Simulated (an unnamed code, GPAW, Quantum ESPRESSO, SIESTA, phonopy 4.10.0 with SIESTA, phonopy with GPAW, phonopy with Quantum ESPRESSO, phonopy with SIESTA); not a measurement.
The system is SbW, space group Pm-3m.

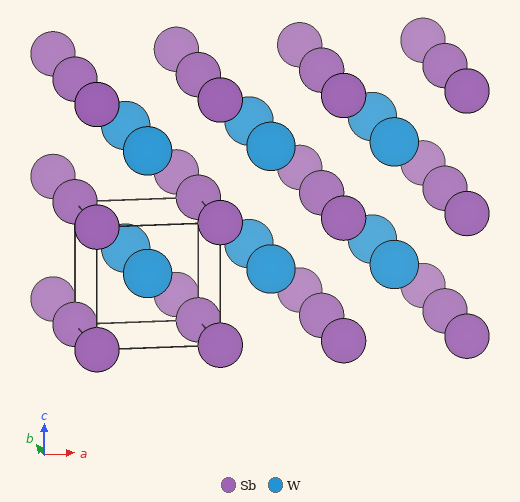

The structure (antimony purple, tungsten blue). 3×2×2 cells are drawn. Some periodic images of atoms are drawn too.

```
Sb W
1.0
     3.30734    0.00000    0.00000
     0.00000    3.30734    0.00000
     0.00000    0.00000    3.30734
Sb W
1 1
Cartesian
  0.0000 0.0000 0.0000
  1.6537 1.6537 1.6537
```

Level of theory: DFT PBEsol, numerical atomic orbitals (DZP), PseudoDojo norm-conserving pseudopotentials converted to PSML, in phonopy 4.10.0 with SIESTA 5.4.2. Settings: grid guard on, DZP basis, cutoff 800 Ry, orbital energy shift 0.01 Ry, smearing width 0.1 eV, 12×12×12 k-mesh, own relaxed cell on, 1×1×1 supercell, displacement 0.02 Å, n displaced cells 2.

No LO-TO term; unit eigenvectors of the mass-weighted matrix.

Question: Predict the vibrational modes at Γ.

2 atoms give 6 modes, of which three are translations at zero and 3 are optical. In the optical mode the centre of mass rests, so Sb takes the share M(W)/(M(Sb) + M(W)) = 60 % of the kinetic energy. The highest mode in this list at Γ, 165.3 cm⁻¹, has its largest share on Sb (60 % of the kinetic energy).

The modes at Γ (shares of kinetic energy by element, %):

| mode | frequency (cm⁻¹) | symmetry | Sb % | W % |
| --- | --- | --- | --- | --- |
| 1 | 0.0 | T1u | 40 | 60 |
| 2 | 0.0 | T1u | 40 | 60 |
| 3 | 0.0 | T1u | 40 | 60 |
| 4 | 165.3 | T1u | 60 | 40 |
| 5 | 165.3 | T1u | 60 | 40 |
| 6 | 165.3 | T1u | 60 | 40 |

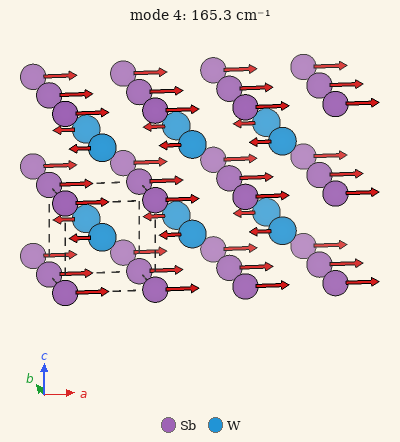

Displacement patterns of mode 4 at Γ; arrows are exaggerated. 3×2×2 cells are drawn.

Cost of the run (SIESTA, forces on displaced supercells, PBEsol, SbW, 2 atoms, k-mesh 12×12×12, basis DZP, supercell 1×1×1): 56 s of wall time on 4 threads of Arm Neoverse V1, shared host.

[Host names and launcher messages were left out of these logs when they were recorded.]

[Logs are printed without paths, hosts, clocks, repeated set-up lines and the standing remarks that a program may print on its own settings, such as how far it seeks lower states.]

[Hosts, paths, dates, database ids (printed as entryN), source tags and the programs' standing remarks are cut or masked in the printed files.]

[This study's Quantum ESPRESSO runs used version 7.5.]
